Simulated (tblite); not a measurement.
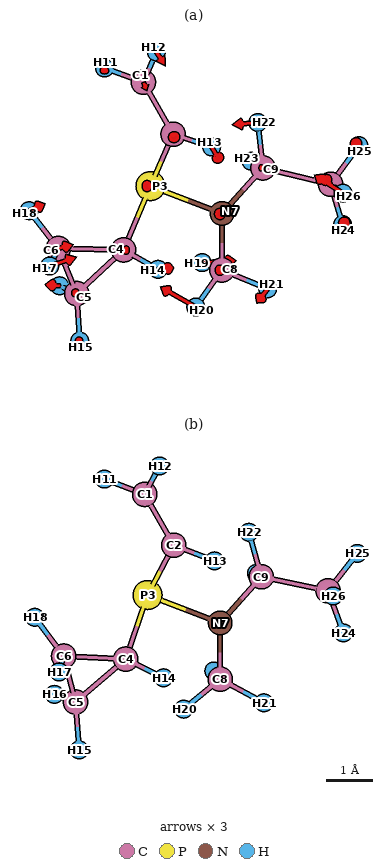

The structure of C8H16NP before (top) and after (bottom) a relaxation, at one scale. The red arrows give the displacements, magnified 3 times.

The picture is a ball-and-stick view, seen from a free direction.

Computed with tblite, GFN2-xTB geometry optimisation, gas phase. 

What changed between the two?

Answer. The atom that moves furthest after the best rigid fit is an H atom (0.38 Å). By element the largest moves are H 0.38 Å, C 0.20 Å, P 0.13 Å, N 0.13 Å. Near-neighbour distances that change, for instance: C–P 1.858 → 1.827 Å, N–P 1.715 → 1.740 Å, C–N 1.481 → 1.457 Å, C–H 1.104 → 1.085 Å. Bond angles that change, for instance: P–C–H 119.7° → 115.2°, H–C–H 104.4° → 108.3°, C–C–H 105.6° → 108.9°. The energy falls by 0.167 eV in 93 geometry steps.

The GFN2-xTB geometry optimisation behind this (26 atoms in its input) took 0.79 s of wall time on one thread of Arm Neoverse V2, with a peak memory of 0.18 GiB. The host was shared, so the time is rough.
